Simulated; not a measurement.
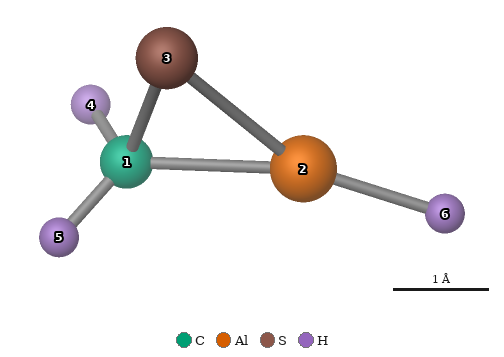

Fig. 1: The starting structure (ball-and-stick view, seen at a tilt; atoms are numbered from 1 in the order of the input). Sticks mark near contacts. Bond lengths as drawn: Al–C 1.92 Å, Al–H 1.57 Å, Al–S 2.13 Å, C–H 1.10 Å and C–S 1.92 Å.

# Molecular dynamics, with input and output: CH₃AlS (part 1 of 3)

- system: CH₃AlS
- method: RKS PBE0-D4/def2-SVP

It belongs to a series of runs on one base structure; here: dynamics from the start. Figures and captions count atoms from 1; the log counts them from 0 in places.

**Output**
```
Engine: dft, aarch64-unknown-linux-gnu
Functional definition: PBE0
  parameter a = 0.25
  parameter kappa = 0.804
  parameter beta = 0.06672455060314922
  exchange = (1 - a)*pbe_x(kappa = kappa, mu = beta*pi^2/3) + a*exact_x
  correlation = pbe_c(beta = beta)
these checks for a lower state are left out or cut short: stability, starts, cluster_reference, orbital_swaps, neighbouring_geometries, increment
670 factors; integrals over basis functions are off by at most 4.4e-4 eV
mean field evaluation 1: about -18498.8738 eV, gradient 4.1e1 eV
mean field evaluation 2: about -18493.4868 eV, gradient 5.6e1 eV
mean field evaluation 4: about -18503.3106 eV, gradient 1.8e0 eV
mean field evaluation 8: about -18503.3331 eV, gradient 2.1e-2 eV
mean field evaluation 16: about -18503.3331 eV, gradient 4.0e-6 eV
mean field -18503.33310824 eV, -679.9849497182 hartree, gradient 4.0e-6 eV, S^2 0.000000; 0 other end points of the search recorded, 0 dependent functions left out
the calculation of the forces begins
reference -18503.33313370 eV, -679.9849506537 hartree; 19, 19 occupied and 46, 46 virtual orbitals, 670 factors
md step     0: t =     0.00 fs  T =   583.3 K  F+E_penalty+E_count = -18503.42847865 eV  E_kin = 0.452410 eV  (13 SCF iters)
these checks for a lower state are left out or cut short: stability, starts, cluster_reference, orbital_swaps, neighbouring_geometries, increment
670 factors; integrals over basis functions are off by at most 4.1e-4 eV
mean field -18503.32619901 eV, -679.9846958086 hartree, gradient 2.8e-6 eV, S^2 0.000000; 0 other end points of the search recorded, 0 dependent functions left out
the calculation of the forces begins
reference -18503.32622443 eV, -679.9846967430 hartree; 19, 19 occupied and 46, 46 virtual orbitals, 670 factors
md step     1: t =     0.50 fs  T =   567.9 K  F+E_penalty+E_count = -18503.42167106 eV  E_kin = 0.440423 eV  (20 SCF iters, 3 dispersion substeps)
[... from here on the SCF iterations and repeated set-up lines of each step are left out, up to the last step ...]
md step     2: t =     1.00 fs  T =   589.7 K  F+E_penalty+E_count = -18503.40121331 eV  E_kin = 0.457351 eV  (20 SCF iters, 3 dispersion substeps)
md step     3: t =     1.50 fs  T =   578.3 K  F+E_penalty+E_count = -18503.37250283 eV  E_kin = 0.448533 eV  (20 SCF iters, 3 dispersion substeps)
md step     4: t =     2.00 fs  T =   540.3 K  F+E_penalty+E_count = -18503.34219582 eV  E_kin = 0.418997 eV  (21 SCF iters, 3 dispersion substeps)
md step     5: t =     2.50 fs  T =   492.3 K  F+E_penalty+E_count = -18503.31208111 eV  E_kin = 0.381845 eV  (21 SCF iters, 3 dispersion substeps)
md step     6: t =     3.00 fs  T =   453.7 K  F+E_penalty+E_count = -18503.29190985 eV  E_kin = 0.351892 eV  (15 SCF iters, 3 dispersion substeps)
md step     7: t =     3.50 fs  T =   461.7 K  F+E_penalty+E_count = -18503.29068908 eV  E_kin = 0.358048 eV  (21 SCF iters, 3 dispersion substeps)
md step     8: t =     4.00 fs  T =   532.3 K  F+E_penalty+E_count = -18503.30250650 eV  E_kin = 0.412844 eV  (20 SCF iters, 3 dispersion substeps)
md step     9: t =     4.50 fs  T =   560.5 K  F+E_penalty+E_count = -18503.31393778 eV  E_kin = 0.434712 eV  (20 SCF iters, 3 dispersion substeps)
md step    10: t =     5.00 fs  T =   539.1 K  F+E_penalty+E_count = -18503.31375085 eV  E_kin = 0.418107 eV  (20 SCF iters, 3 dispersion substeps)
md step    11: t =     5.50 fs  T =   532.3 K  F+E_penalty+E_count = -18503.30093488 eV  E_kin = 0.412834 eV  (20 SCF iters, 3 dispersion substeps)
md step    12: t =     6.00 fs  T =   484.2 K  F+E_penalty+E_count = -18503.27921036 eV  E_kin = 0.375524 eV  (21 SCF iters, 3 dispersion substeps)
md step    13: t =     6.50 fs  T =   456.2 K  F+E_penalty+E_count = -18503.25311921 eV  E_kin = 0.353795 eV  (21 SCF iters, 3 dispersion substeps)
md step    14: t =     7.00 fs  T =   423.6 K  F+E_penalty+E_count = -18503.22664527 eV  E_kin = 0.328497 eV  (21 SCF iters, 3 dispersion substeps)
md step    15: t =     7.50 fs  T =   416.6 K  F+E_penalty+E_count = -18503.20341691 eV  E_kin = 0.323093 eV  (21 SCF iters, 3 dispersion substeps)
md step    16: t =     8.00 fs  T =   371.0 K  F+E_penalty+E_count = -18503.18588195 eV  E_kin = 0.287725 eV  (21 SCF iters, 3 dispersion substeps)
md step    17: t =     8.50 fs  T =   381.0 K  F+E_penalty+E_count = -18503.17758213 eV  E_kin = 0.295504 eV  (15 SCF iters, 3 dispersion substeps)
md step    18: t =     9.00 fs  T =   364.6 K  F+E_penalty+E_count = -18503.17773485 eV  E_kin = 0.282791 eV  (15 SCF iters, 3 dispersion substeps)
md step    19: t =     9.50 fs  T =   370.9 K  F+E_penalty+E_count = -18503.18288011 eV  E_kin = 0.287618 eV  (21 SCF iters, 3 dispersion substeps)
md step    20: t =    10.00 fs  T =   426.6 K  F+E_penalty+E_count = -18503.19069392 eV  E_kin = 0.330872 eV  (21 SCF iters, 3 dispersion substeps)
md step    21: t =    10.50 fs  T =   424.4 K  F+E_penalty+E_count = -18503.19512340 eV  E_kin = 0.329136 eV  (21 SCF iters, 3 dispersion substeps)
md step    22: t =    11.00 fs  T =   459.1 K  F+E_penalty+E_count = -18503.19187246 eV  E_kin = 0.356028 eV  (21 SCF iters, 3 dispersion substeps)
md step    23: t =    11.50 fs  T =   520.0 K  F+E_penalty+E_count = -18503.17709330 eV  E_kin = 0.403274 eV  (21 SCF iters, 3 dispersion substeps)
md step    24: t =    12.00 fs  T =   489.6 K  F+E_penalty+E_count = -18503.15178322 eV  E_kin = 0.379739 eV  (21 SCF iters, 3 dispersion substeps)
md step    25: t =    12.50 fs  T =   498.8 K  F+E_penalty+E_count = -18503.12116065 eV  E_kin = 0.386845 eV  (21 SCF iters, 3 dispersion substeps)
md step    26: t =    13.00 fs  T =   488.2 K  F+E_penalty+E_count = -18503.09126441 eV  E_kin = 0.378641 eV  (21 SCF iters, 3 dispersion substeps)
md step    27: t =    13.50 fs  T =   479.0 K  F+E_penalty+E_count = -18503.07596795 eV  E_kin = 0.371526 eV  (14 SCF iters, 3 dispersion substeps)
md step    28: t =    14.00 fs  T =   444.6 K  F+E_penalty+E_count = -18503.08678615 eV  E_kin = 0.344802 eV  (14 SCF iters, 3 dispersion substeps)
md step    29: t =    14.50 fs  T =   512.4 K  F+E_penalty+E_count = -18503.11986824 eV  E_kin = 0.397377 eV  (21 SCF iters, 3 dispersion substeps)
md step    30: t =    15.00 fs  T =   572.0 K  F+E_penalty+E_count = -18503.16485453 eV  E_kin = 0.443636 eV  (21 SCF iters, 3 dispersion substeps)
md step    31: t =    15.50 fs  T =   573.5 K  F+E_penalty+E_count = -18503.20839228 eV  E_kin = 0.444807 eV  (21 SCF iters, 3 dispersion substeps)
md step    32: t =    16.00 fs  T =   650.9 K  F+E_penalty+E_count = -18503.23794969 eV  E_kin = 0.504790 eV  (21 SCF iters, 3 dispersion substeps)
md step    33: t =    16.50 fs  T =   659.4 K  F+E_penalty+E_count = -18503.24663385 eV  E_kin = 0.511425 eV  (21 SCF iters, 3 dispersion substeps)
md step    34: t =    17.00 fs  T =   651.8 K  F+E_penalty+E_count = -18503.23676279 eV  E_kin = 0.505549 eV  (21 SCF iters, 3 dispersion substeps)
md step    35: t =    17.50 fs  T =   647.2 K  F+E_penalty+E_count = -18503.21517933 eV  E_kin = 0.501957 eV  (21 SCF iters, 3 dispersion substeps)
md step    36: t =    18.00 fs  T =   625.0 K  F+E_penalty+E_count = -18503.18887282 eV  E_kin = 0.484732 eV  (21 SCF iters, 3 dispersion substeps)
md step    37: t =    18.50 fs  T =   628.5 K  F+E_penalty+E_count = -18503.16768403 eV  E_kin = 0.487469 eV  (21 SCF iters, 3 dispersion substeps)
md step    38: t =    19.00 fs  T =   633.4 K  F+E_penalty+E_count = -18503.15713505 eV  E_kin = 0.491270 eV  (21 SCF iters, 3 dispersion substeps)
md step    39: t =    19.50 fs  T =   656.0 K  F+E_penalty+E_count = -18503.16282135 eV  E_kin = 0.508771 eV  (20 SCF iters, 3 dispersion substeps)
md step    40: t =    20.00 fs  T =   629.6 K  F+E_penalty+E_count = -18503.18660135 eV  E_kin = 0.488301 eV  (20 SCF iters, 3 dispersion substeps)
md step    41: t =    20.50 fs  T =   632.3 K  F+E_penalty+E_count = -18503.22485397 eV  E_kin = 0.490394 eV  (20 SCF iters, 3 dispersion substeps)
md step    42: t =    21.00 fs  T =   694.7 K  F+E_penalty+E_count = -18503.27082827 eV  E_kin = 0.538807 eV  (19 SCF iters, 3 dispersion substeps)
md step    43: t =    21.50 fs  T =   783.3 K  F+E_penalty+E_count = -18503.31300574 eV  E_kin = 0.607511 eV  (19 SCF iters, 3 dispersion substeps)
md step    44: t =    22.00 fs  T =   833.4 K  F+E_penalty+E_count = -18503.33996057 eV  E_kin = 0.646339 eV  (19 SCF iters, 3 dispersion substeps)
md step    45: t =    22.50 fs  T =   812.4 K  F+E_penalty+E_count = -18503.34114507 eV  E_kin = 0.630035 eV  (19 SCF iters, 3 dispersion substeps)
md step    46: t =    23.00 fs  T =   800.8 K  F+E_penalty+E_count = -18503.31358424 eV  E_kin = 0.621092 eV  (20 SCF iters, 3 dispersion substeps)
md step    47: t =    23.50 fs  T =   741.8 K  F+E_penalty+E_count = -18503.26653430 eV  E_kin = 0.575294 eV  (20 SCF iters, 3 dispersion substeps)
md step    48: t =    24.00 fs  T =   699.5 K  F+E_penalty+E_count = -18503.21848272 eV  E_kin = 0.542501 eV  (20 SCF iters, 3 dispersion substeps)
md step    49: t =    24.50 fs  T =   649.4 K  F+E_penalty+E_count = -18503.18603059 eV  E_kin = 0.503659 eV  (19 SCF iters, 3 dispersion substeps)
md step    50: t =    25.00 fs  T =   688.6 K  F+E_penalty+E_count = -18503.18590252 eV  E_kin = 0.534063 eV  (19 SCF iters, 3 dispersion substeps)
md step    51: t =    25.50 fs  T =   775.7 K  F+E_penalty+E_count = -18503.21603020 eV  E_kin = 0.601566 eV  (21 SCF iters, 3 dispersion substeps)
md step    52: t =    26.00 fs  T =   773.6 K  F+E_penalty+E_count = -18503.24919777 eV  E_kin = 0.599936 eV  (20 SCF iters, 3 dispersion substeps)
md step    53: t =    26.50 fs  T =   769.6 K  F+E_penalty+E_count = -18503.26340951 eV  E_kin = 0.596869 eV  (20 SCF iters, 3 dispersion substeps)
md step    54: t =    27.00 fs  T =   735.1 K  F+E_penalty+E_count = -18503.25176838 eV  E_kin = 0.570127 eV  (21 SCF iters, 3 dispersion substeps)
md step    55: t =    27.50 fs  T =   709.9 K  F+E_penalty+E_count = -18503.21975057 eV  E_kin = 0.550564 eV  (21 SCF iters, 3 dispersion substeps)
md step    56: t =    28.00 fs  T =   646.7 K  F+E_penalty+E_count = -18503.17783201 eV  E_kin = 0.501521 eV  (21 SCF iters, 3 dispersion substeps)
md step    57: t =    28.50 fs  T =   616.4 K  F+E_penalty+E_count = -18503.13631061 eV  E_kin = 0.478027 eV  (21 SCF iters, 3 dispersion substeps)
md step    58: t =    29.00 fs  T =   601.0 K  F+E_penalty+E_count = -18503.10442019 eV  E_kin = 0.466141 eV  (15 SCF iters, 3 dispersion substeps)
md step    59: t =    29.50 fs  T =   645.6 K  F+E_penalty+E_count = -18503.09245680 eV  E_kin = 0.500664 eV  (15 SCF iters, 3 dispersion substeps)
md step    60: t =    30.00 fs  T =   664.0 K  F+E_penalty+E_count = -18503.10199484 eV  E_kin = 0.514982 eV  (14 SCF iters, 3 dispersion substeps)
md step    61: t =    30.50 fs  T =   636.9 K  F+E_penalty+E_count = -18503.12812577 eV  E_kin = 0.493988 eV  (15 SCF iters, 3 dispersion substeps)
md step    62: t =    31.00 fs  T =   708.7 K  F+E_penalty+E_count = -18503.16776840 eV  E_kin = 0.549644 eV  (21 SCF iters, 3 dispersion substeps)
md step    63: t =    31.50 fs  T =   700.3 K  F+E_penalty+E_count = -18503.21112600 eV  E_kin = 0.543089 eV  (21 SCF iters, 3 dispersion substeps)
md step    64: t =    32.00 fs  T =   699.3 K  F+E_penalty+E_count = -18503.24443746 eV  E_kin = 0.542366 eV  (21 SCF iters, 3 dispersion substeps)
md step    65: t =    32.50 fs  T =   719.2 K  F+E_penalty+E_count = -18503.26300048 eV  E_kin = 0.557764 eV  (21 SCF iters, 3 dispersion substeps)
md step    66: t =    33.00 fs  T =   737.7 K  F+E_penalty+E_count = -18503.26415017 eV  E_kin = 0.572122 eV  (21 SCF iters, 3 dispersion substeps)
md step    67: t =    33.50 fs  T =   705.4 K  F+E_penalty+E_count = -18503.24910604 eV  E_kin = 0.547075 eV  (21 SCF iters, 3 dispersion substeps)
md step    68: t =    34.00 fs  T =   678.5 K  F+E_penalty+E_count = -18503.22660992 eV  E_kin = 0.526196 eV  (21 SCF iters, 3 dispersion substeps)
md step    69: t =    34.50 fs  T =   637.9 K  F+E_penalty+E_count = -18503.20539452 eV  E_kin = 0.494758 eV  (21 SCF iters, 3 dispersion substeps)
md step    70: t =    35.00 fs  T =   669.4 K  F+E_penalty+E_count = -18503.19249059 eV  E_kin = 0.519137 eV  (21 SCF iters, 3 dispersion substeps)
md step    71: t =    35.50 fs  T =   709.3 K  F+E_penalty+E_count = -18503.19305625 eV  E_kin = 0.550136 eV  (15 SCF iters, 3 dispersion substeps)
md step    72: t =    36.00 fs  T =   727.3 K  F+E_penalty+E_count = -18503.20374421 eV  E_kin = 0.564045 eV  (15 SCF iters, 3 dispersion substeps)
md step    73: t =    36.50 fs  T =   795.3 K  F+E_penalty+E_count = -18503.22141636 eV  E_kin = 0.616771 eV  (21 SCF iters, 3 dispersion substeps)
md step    74: t =    37.00 fs  T =   834.6 K  F+E_penalty+E_count = -18503.23916011 eV  E_kin = 0.647302 eV  (21 SCF iters, 3 dispersion substeps)
md step    75: t =    37.50 fs  T =   789.2 K  F+E_penalty+E_count = -18503.24966261 eV  E_kin = 0.612100 eV  (21 SCF iters, 3 dispersion substeps)
md step    76: t =    38.00 fs  T =   790.2 K  F+E_penalty+E_count = -18503.25350054 eV  E_kin = 0.612825 eV  (21 SCF iters, 3 dispersion substeps)
md step    77: t =    38.50 fs  T =   767.8 K  F+E_penalty+E_count = -18503.24741720 eV  E_kin = 0.595491 eV  (21 SCF iters, 3 dispersion substeps)
md step    78: t =    39.00 fs  T =   768.7 K  F+E_penalty+E_count = -18503.23275799 eV  E_kin = 0.596210 eV  (21 SCF iters, 3 dispersion substeps)
md step    79: t =    39.50 fs  T =   736.2 K  F+E_penalty+E_count = -18503.21712510 eV  E_kin = 0.570983 eV  (21 SCF iters, 3 dispersion substeps)
md step    80: t =    40.00 fs  T =   756.2 K  F+E_penalty+E_count = -18503.20534993 eV  E_kin = 0.586474 eV  (21 SCF iters, 3 dispersion substeps)
md step    81: t =    40.50 fs  T =   727.8 K  F+E_penalty+E_count = -18503.19971161 eV  E_kin = 0.564426 eV  (21 SCF iters, 3 dispersion substeps)
md step    82: t =    41.00 fs  T =   747.7 K  F+E_penalty+E_count = -18503.20400334 eV  E_kin = 0.579848 eV  (21 SCF iters, 3 dispersion substeps)
md step    83: t =    41.50 fs  T =   745.4 K  F+E_penalty+E_count = -18503.21911692 eV  E_kin = 0.578116 eV  (21 SCF iters, 3 dispersion substeps)
md step    84: t =    42.00 fs  T =   802.4 K  F+E_penalty+E_count = -18503.23877063 eV  E_kin = 0.622293 eV  (21 SCF iters, 3 dispersion substeps)
md step    85: t =    42.50 fs  T =   836.9 K  F+E_penalty+E_count = -18503.25549861 eV  E_kin = 0.649065 eV  (20 SCF iters, 3 dispersion substeps)
md step    86: t =    43.00 fs  T =   839.2 K  F+E_penalty+E_count = -18503.26283094 eV  E_kin = 0.650888 eV  (20 SCF iters, 3 dispersion substeps)
md step    87: t =    43.50 fs  T =   774.5 K  F+E_penalty+E_count = -18503.25344799 eV  E_kin = 0.600674 eV  (19 SCF iters, 3 dispersion substeps)
md step    88: t =    44.00 fs  T =   732.8 K  F+E_penalty+E_count = -18503.22614718 eV  E_kin = 0.568346 eV  (20 SCF iters, 3 dispersion substeps)
md step    89: t =    44.50 fs  T =   740.2 K  F+E_penalty+E_count = -18503.18401428 eV  E_kin = 0.574101 eV  (20 SCF iters, 3 dispersion substeps)
md step    90: t =    45.00 fs  T =   650.8 K  F+E_penalty+E_count = -18503.13435343 eV  E_kin = 0.504772 eV  (20 SCF iters, 3 dispersion substeps)
md step    91: t =    45.50 fs  T =   659.3 K  F+E_penalty+E_count = -18503.09354398 eV  E_kin = 0.511297 eV  (21 SCF iters, 3 dispersion substeps)
md step    92: t =    46.00 fs  T =   554.9 K  F+E_penalty+E_count = -18503.07580481 eV  E_kin = 0.430375 eV  (14 SCF iters, 3 dispersion substeps)
md step    93: t =    46.50 fs  T =   570.4 K  F+E_penalty+E_count = -18503.07375898 eV  E_kin = 0.442382 eV  (15 SCF iters, 3 dispersion substeps)
md step    94: t =    47.00 fs  T =   595.5 K  F+E_penalty+E_count = -18503.08045213 eV  E_kin = 0.461882 eV  (21 SCF iters, 3 dispersion substeps)
md step    95: t =    47.50 fs  T =   602.1 K  F+E_penalty+E_count = -18503.09378087 eV  E_kin = 0.466960 eV  (21 SCF iters, 3 dispersion substeps)
md step    96: t =    48.00 fs  T =   613.9 K  F+E_penalty+E_count = -18503.10576655 eV  E_kin = 0.476120 eV  (21 SCF iters, 3 dispersion substeps)
md step    97: t =    48.50 fs  T =   642.7 K  F+E_penalty+E_count = -18503.11187662 eV  E_kin = 0.498439 eV  (21 SCF iters, 3 dispersion substeps)
md step    98: t =    49.00 fs  T =   616.3 K  F+E_penalty+E_count = -18503.10732826 eV  E_kin = 0.477951 eV  (21 SCF iters, 3 dispersion substeps)
md step    99: t =    49.50 fs  T =   668.2 K  F+E_penalty+E_count = -18503.09112649 eV  E_kin = 0.518232 eV  (21 SCF iters, 3 dispersion substeps)
md step   100: t =    50.00 fs  T =   576.9 K  F+E_penalty+E_count = -18503.07041397 eV  E_kin = 0.447391 eV  (20 SCF iters, 3 dispersion substeps)
md step   101: t =    50.50 fs  T =   539.5 K  F+E_penalty+E_count = -18503.05526097 eV  E_kin = 0.418390 eV  (20 SCF iters, 3 dispersion substeps)
md step   102: t =    51.00 fs  T =   563.3 K  F+E_penalty+E_count = -18503.04598672 eV  E_kin = 0.436869 eV  (20 SCF iters, 3 dispersion substeps)
md step   103: t =    51.50 fs  T =   543.5 K  F+E_penalty+E_count = -18503.04515134 eV  E_kin = 0.421510 eV  (20 SCF iters, 3 dispersion substeps)
md step   104: t =    52.00 fs  T =   528.1 K  F+E_penalty+E_count = -18503.05518086 eV  E_kin = 0.409577 eV  (20 SCF iters, 3 dispersion substeps)
md step   105: t =    52.50 fs  T =   568.7 K  F+E_penalty+E_count = -18503.07391479 eV  E_kin = 0.441026 eV  (20 SCF iters, 3 dispersion substeps)
md step   106: t =    53.00 fs  T =   560.4 K  F+E_penalty+E_count = -18503.09229318 eV  E_kin = 0.434620 eV  (20 SCF iters, 3 dispersion substeps)
md step   107: t =    53.50 fs  T =   549.1 K  F+E_penalty+E_count = -18503.10127254 eV  E_kin = 0.425835 eV  (21 SCF iters, 3 dispersion substeps)
md step   108: t =    54.00 fs  T =   599.7 K  F+E_penalty+E_count = -18503.09873266 eV  E_kin = 0.465071 eV  (21 SCF iters, 3 dispersion substeps)
md step   109: t =    54.50 fs  T =   590.5 K  F+E_penalty+E_count = -18503.08482527 eV  E_kin = 0.457995 eV  (21 SCF iters, 3 dispersion substeps)
md step   110: t =    55.00 fs  T =   587.3 K  F+E_penalty+E_count = -18503.06872762 eV  E_kin = 0.455458 eV  (21 SCF iters, 3 dispersion substeps)
md step   111: t =    55.50 fs  T =   580.3 K  F+E_penalty+E_count = -18503.06342508 eV  E_kin = 0.450087 eV  (21 SCF iters, 3 dispersion substeps)
```

Time and hardware: the PBE0-D4/def2-SVP dynamics run behind this (6 atoms in its input) took 5.4 min (wall time) on one thread of Arm Neoverse V1, with a peak memory of 0.1 GiB. Launch command: `dft run input.yaml --threads 1 --pin off --max-ram 2048MiB --backend cpu --events-out ev --progress --plain --runs-dir out`. The host was shared, and the program was a development build.
